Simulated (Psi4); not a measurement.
## CH4ClGa: single-point calculation

System: CH4ClGa, SMILES [CH3][GaH][Cl].
Method: B3LYP/pcseg-2, RKS (Psi4 1.11).

The geometry comes from this level: PBE0-D4/def2-TZVP.

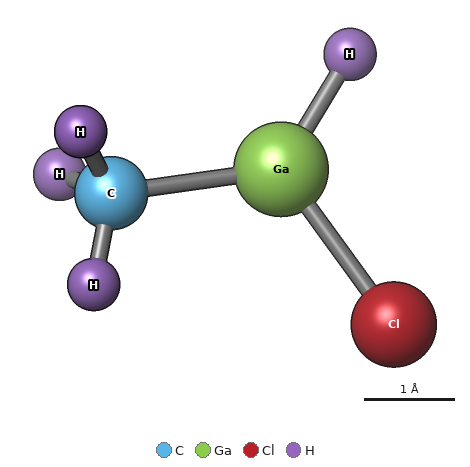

The input geometry (ball-and-stick view, seen at a tilt). Sticks mark near contacts.

## The input (ch4clga.py)
```python
import psi4

psi4.set_memory('1600 MB')
psi4.set_num_threads(1)
psi4.set_output_file('run.log', False)

geom = psi4.geometry("""
C     -0.730500     0.588300    -0.200700
Ga     0.846300    -0.538100     0.035700
Cl     0.865000    -1.794800     1.792800
H     -0.435900     1.637200    -0.283800
H     -1.418300     0.473600     0.636300
H     -1.245900     0.318700    -1.126000
H      2.119300    -0.684800    -0.854300
symmetry c1
""")

psi4.set_options(dict(reference='rks', puream=True, scf_type='df', dft_radial_points=99, dft_spherical_points=590, df_basis_scf='def2-universal-jkfit'))

E = psi4.energy("b3lyp/pcseg-2")
print(f'total energy {E:.8f} hartree = {E * 27.211386:.5f} eV')
for k, v in sorted(psi4.core.scalar_variables().items()):
    print(f'{k:45s} {v:18.10f}')
```

Launched with:
```bash
python ch4clga.py
```

## Log
```
h
    h
    h

    -----------------------------------------------------------------------

    Memory:     1.5 GiB
    Threads:    1
                ecpint, einsums, f̶o̶r̶t̶e̶, gauxc, gcp, g̶d̶m̶a̶, geometric, g̶p̶u̶_̶d̶f̶c̶c̶,
                i̶n̶t̶e̶g̶r̶a̶t̶o̶r̶x̶x̶, i̶p̶i̶, libefp, m̶d̶i̶, m̶p̶2̶d̶, m̶r̶c̶c̶, ooo,
                o̶p̶e̶n̶f̶e̶r̶m̶i̶o̶n̶p̶s̶i̶4̶, pcmsolver, p̶s̶i̶4̶f̶o̶c̶k̶c̶i̶, p̶s̶i̶x̶a̶s̶,
                p̶y̶e̶i̶n̶s̶u̶m̶s̶, r̶e̶s̶p̶, s̶i̶m̶i̶n̶t̶, s̶n̶s̶m̶p̶2̶,
                v̶2̶r̶d̶m̶_̶c̶a̶s̶s̶c̶f̶

   => Loading Basis Set <=

    Name: PCSEG-2
    Role: ORBITAL
    Keyword: BASIS

         ---------------------------------------------------------
                                   SCF
                              RKS Reference
                        1 Threads,   1525 MiB Core
         ---------------------------------------------------------

  ==> Geometry <==

    Molecular point group: c1
    Full point group: C1

    Geometry (in Angstrom), charge = 0, multiplicity = 1:

       Center              X                  Y                   Z               Mass
    ------------   -----------------  -----------------  -----------------  -----------------
         C           -1.387784288002     1.347378125775    -0.710214233138    12.000000000000
         GA           0.189015711998     0.220978125775    -0.473814233138    68.925573500000
         CL           0.207715711998    -1.035721874225     1.283285766862    34.968852682000
         H           -1.093184288002     2.396278125775    -0.793314233138     1.007825032230
         H           -2.075584288002     1.232678125775     0.126785766862     1.007825032230
         H           -1.903184288002     1.077778125775    -1.635514233138     1.007825032230
         H            1.462015711998     0.074278125775    -1.363814233138     1.007825032230

  Running in c1 symmetry.

  Rotational constants: A =      0.46309  B =      0.10596  C =      0.08764 [cm^-1]
  Rotational constants: A =  13883.17485  B =   3176.73605  C =   2627.23176 [MHz]
  Nuclear repulsion =  245.643998609539153

  Charge       = 0
  Multiplicity = 1
  Electrons    = 58
  Nalpha       = 29
  Nbeta        = 29

  ==> Algorithm <==

  SCF Algorithm Type is DF.
  DIIS enabled.
  MOM disabled.
  Fractional occupation disabled.
  Guess Type is SAD.
  Energy threshold   = 1.00e-06
  Density threshold  = 1.00e-06
  Integral threshold = 1.00e-12

  ==> Primary Basis <==

  Basis Set: PCSEG-2
    Blend: PCSEG-2
    Number of shells: 61
    Number of basis functions: 163
    Number of Cartesian functions: 183
    Spherical Harmonics?: true
    Max angular momentum: 3

  ==> DFT Potential <==

   => LibXC <=

    Version 7.1.2

   => Composite Functional: B3LYP <=

    B3LYP Hyb-GGA Exchange-Correlation Functional

    Deriv               =              1
    GGA                 =           TRUE
    Meta                =          FALSE

    Exchange Hybrid     =           TRUE
    MP2 Hybrid          =          FALSE

   => Exchange Functionals <=

    0.0800   Slater exchange
    0.7200         Becke 88

   => Exact (HF) Exchange <=

    0.2000               HF

   => Correlation Functionals <=

    0.1900   Vosko, Wilk & Nusair (VWN5_RPA)
    0.8100   Lee, Yang & Parr

   => LibXC Density Thresholds  <==

    XC_HYB_GGA_XC_B3LYP:  1.00E-15

   => Molecular Quadrature <=

    Radial Scheme          =       TREUTLER
    Pruning Scheme         =           NONE
    Nuclear Scheme         =       TREUTLER

    Blocking Scheme        =         OCTREE
    BS radius alpha        =              1
    Pruning alpha          =              1
    Radial Points          =             99
    Spherical Points       =            590
    Total Points           =         390244
    Total Blocks           =           2818
    Max Points             =            256
    Max Functions          =            161
    Weights Tolerance      =       1.00E-15

   => Loading Basis Set <=

    Name: DEF2-UNIVERSAL-JKFIT
    Role: JKFIT
    Keyword: DF_BASIS_SCF

  ==> Integral Setup <==

  DFHelper Memory: AOs need 0.111 GiB; user supplied 0.111 GiB.
  SCF_SUBTYPE=INCORE selected. In-core MEM_DF algorithm will be used.
  Using in-core AOs.

  ==> MemDFJK: Density-Fitted J/K Matrices <==

    J tasked:                   Yes
    K tasked:                   Yes
    wK tasked:                   No
    Memory [MiB]:               113
    Algorithm:                 Core
    Schwarz Cutoff:           1E-12
    Mask sparsity (%):       4.7273
    Fitting Condition:        1E-10

   => Auxiliary Basis Set <=

  Basis Set: DEF2-UNIVERSAL-JKFIT
    Blend: DEF2-UNIVERSAL-JKFIT
    Number of shells: 147
    Number of basis functions: 541
    Number of Cartesian functions: 695
    Spherical Harmonics?: true
    Max angular momentum: 5

  Cached 50.0% of DFT collocation blocks in 0.657 [GiB].

  Minimum eigenvalue in the overlap matrix is 1.4424627521E-03.
  Reciprocal condition number of the overlap matrix is 1.8807365093E-04.
    Using symmetric orthogonalization.

  ==> Pre-Iterations <==

  SCF Guess: Superposition of Atomic Densities via on-the-fly atomic UHF (no occupation information).

   -------------------------
    Irrep   Nso     Nmo
   -------------------------
     A        163     163
   -------------------------
    Total     163     163
   -------------------------

  ==> Iterations <==

                           Total Energy        Delta E     RMS |[F,P]|

   @DF-RKS iter SAD: -2422.19390400767861   -2.42219e+03   0.00000e+00
   @DF-RKS iter   1: -2424.07223232666638   -1.87833e+00   1.40556e-02 DIIS/ADIIS
   @DF-RKS iter   2: -2368.19862128721888    5.58736e+01   5.44958e-02 DIIS/ADIIS
   @DF-RKS iter   3: -2425.50239857022598   -5.73038e+01   4.32668e-03 DIIS/ADIIS
   @DF-RKS iter   4: -2425.58808080302333   -8.56822e-02   3.72191e-03 DIIS/ADIIS
   @DF-RKS iter   5: -2425.77430005352335   -1.86219e-01   2.52114e-04 DIIS/ADIIS
   @DF-RKS iter   6: -2425.77526834441051   -9.68291e-04   1.46255e-04 DIIS/ADIIS
   @DF-RKS iter   7: -2425.77559440965160   -3.26065e-04   4.38328e-05 DIIS
   @DF-RKS iter   8: -2425.77561665721714   -2.22476e-05   9.14123e-06 DIIS
   @DF-RKS iter   9: -2425.77561745615867   -7.98942e-07   1.75469e-06 DIIS
   @DF-RKS iter  10: -2425.77561749413599   -3.79773e-08   5.58206e-07 DIIS
  Energy and wave function converged.

  ==> Post-Iterations <==

   Electrons on quadrature grid:
      Ntotal   =   57.9999990870 ; deviation = -9.130e-07

    Orbital Energies [Eh]
    ---------------------

    Doubly Occupied:

       1A   -372.460527     2A   -101.483212     3A    -45.857401
       4A    -40.607116     5A    -40.603471     6A    -40.602148
       7A    -10.173474     8A     -9.429391     9A     -7.187563
      10A     -7.184443    11A     -7.183124    12A     -5.504548
      13A     -3.795172    14A     -3.786451    15A     -3.782271
      16A     -0.857580    17A     -0.847494    18A     -0.846710
      19A     -0.843792    20A     -0.841878    21A     -0.784247
      22A     -0.698260    23A     -0.453101    24A     -0.420155
      25A     -0.417550    26A     -0.340267    27A     -0.332772
      28A     -0.320062    29A     -0.290957

    Virtual:

      30A     -0.061433    31A     -0.010232    32A      0.015552
      33A      0.042987    34A      0.062195    35A      0.064814
      36A      0.089857    37A      0.121437    38A      0.128948
      39A      0.142271    40A      0.144496    41A      0.163572
      42A      0.172102    43A      0.209964    44A      0.218057
      45A      0.245923    46A      0.248269    47A      0.300727
      48A      0.335001    49A      0.336449    50A      0.341969
      51A      0.369956    52A      0.388806    53A      0.409539
      54A      0.430138    55A      0.450882    56A      0.483162
      57A      0.576868    58A      0.600997    59A      0.605783
      60A      0.608751    61A      0.633691    62A      0.708247
      63A      0.783700    64A      0.792045    65A      0.818863
      66A      0.839851    67A      0.850853    68A      0.883567
      69A      0.901462    70A      0.921651    71A      0.951917
      72A      0.958128    73A      0.959346    74A      0.963522
      75A      1.009918    76A      1.035815    77A      1.054146
      78A      1.070267    79A      1.075266    80A      1.137715
      81A      1.178303    82A      1.223015    83A      1.232765
      84A      1.262129    85A      1.281297    86A      1.297351
      87A      1.357433    88A      1.458053    89A      1.537848
      90A      1.546175    91A      1.602599    92A      1.648037
      93A      1.704303    94A      1.757336    95A      1.781088
      96A      1.809246    97A      1.827796    98A      1.884287
      99A      2.138740   100A      2.138765   101A      2.168790
     102A      2.185020   103A      2.219327   104A      2.220640
     105A      2.244178   106A      2.274773   107A      2.344979
     108A      2.409234   109A      2.480355   110A      2.525395
     111A      2.541457   112A      2.664987   113A      3.199514
     114A      3.276311   115A      3.355196   116A      3.364195
     117A      3.404378   118A      3.422220   119A      3.537390
     120A      3.555144   121A      3.666132   122A      3.679550
     123A      3.807237   124A      3.811615   125A      3.832084
     126A      3.853716   127A      3.866544   128A      3.880533
     129A      3.997982   130A      3.999605   131A      4.066328
     132A      4.132816   133A      4.141852   134A      4.150760
     135A      4.208177   136A      4.244799   137A      4.318410
     138A      4.444277   139A      4.463264   140A      4.476636
     141A      4.505081   142A      4.527233   143A      4.530310
     144A      4.601702   145A      4.658891   146A      4.678528
     147A      4.688960   148A      4.746981   149A      4.963702
     150A      5.066363   151A      5.147796   152A      5.180491
     153A      5.588284   154A      5.671435   155A      5.697777
     156A      5.796400   157A      5.812921   158A      5.820161
     159A      5.834179   160A      5.966492   161A      6.109183
     162A      6.125774   163A     32.386512

    Final Occupation by Irrep:
              A
    DOCC [    29 ]
    NA   [    29 ]
    NB   [    29 ]

  @DF-RKS Final Energy: -2425.77561749413599

   => Energetics <=

    Nuclear Repulsion Energy =            245.6439986095391532
    One-Electron Energy =               -3864.2418908462736908
    Two-Electron Energy =                1281.6885446500946273
    DFT Exchange-Correlation Energy =     -88.8662699074959619
    Empirical Dispersion Energy =           0.0000000000000000
    VV10 Nonlocal Energy =                  0.0000000000000000
    Total Energy =                      -2425.7756174941359859

Computation Completed

Properties will be evaluated at   0.000000,   0.000000,   0.000000 [a0]

Properties computed using the SCF density matrix

 Multipole Moments:

 ------------------------------------------------------------------------------------
     Multipole            Electronic (a.u.)      Nuclear  (a.u.)        Total (a.u.)
 ------------------------------------------------------------------------------------

 L = 1.  Multiply by 2.5417464519 to convert [e a0] to [Debye]
 Dipole X            :          4.5511571           -4.8112214           -0.2600642
 Dipole Y            :         -3.3089537            3.9841687            0.6752150
 Dipole Z            :          0.7804433           -1.5108843           -0.7304410
 Magnitude           :                                                    1.0281501

 ------------------------------------------------------------------------------------

	total time  =         24 seconds =       0.40 minutes
```

## Standard output
```
total energy -2425.77561749 hartree = -66008.71668 eV
CURRENT ENERGY                                  -2425.7756174941
CURRENT REFERENCE ENERGY                        -2425.7756174941
DD SOLVATION ENERGY                                 0.0000000000
DFT FUNCTIONAL TOTAL ENERGY                     -2425.7756174941
DFT TOTAL ENERGY                                -2425.7756174941
DFT VV10 ENERGY                                     0.0000000000
DFT XC ENERGY                                     -88.8662699075
GRID ELECTRONS ALPHA                               28.9999995435
GRID ELECTRONS BETA                                28.9999995435
GRID ELECTRONS TOTAL                               57.9999990870
NUCLEAR REPULSION ENERGY                          245.6439986095
ONE-ELECTRON ENERGY                             -3864.2418908463
PCM POLARIZATION ENERGY                             0.0000000000
PE ENERGY                                           0.0000000000
SCF ITERATION ENERGY                            -2425.7756174941
SCF ITERATIONS                                     10.0000000000
SCF TOTAL ENERGY                                -2425.7756174941
TWO-ELECTRON ENERGY                              1281.6885446501
XC GRID RADIAL POINTS                              99.0000000000
XC GRID SPHERICAL POINTS                          590.0000000000
XC GRID TOTAL POINTS                           390244.0000000000
```

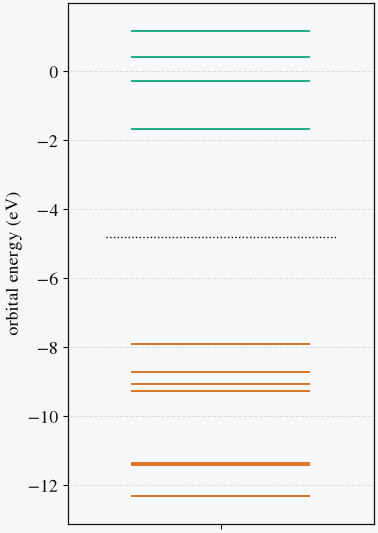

Orbital energies near the frontier; the dotted line parts filled from empty levels, and levels within 0.02 eV of each other stand side by side. Highest filled −7.92 eV, lowest empty −1.67 eV, 6.25 eV apart.

## Summary

| quantity | value |
| --- | --- |
| outcome | converged |
| total energy | −2425.775617 hartree |
| basis functions | 163 |
| HOMO | −7.92 eV |
| LUMO | −1.67 eV |
| dipole moment | 2.61 D |
| hardware | 1 thread of Intel Xeon @ 2.60GHz (Ice Lake), 24 GiB of memory available, shared host |
| wall time | 26 s |
| peak memory | 1 GiB |
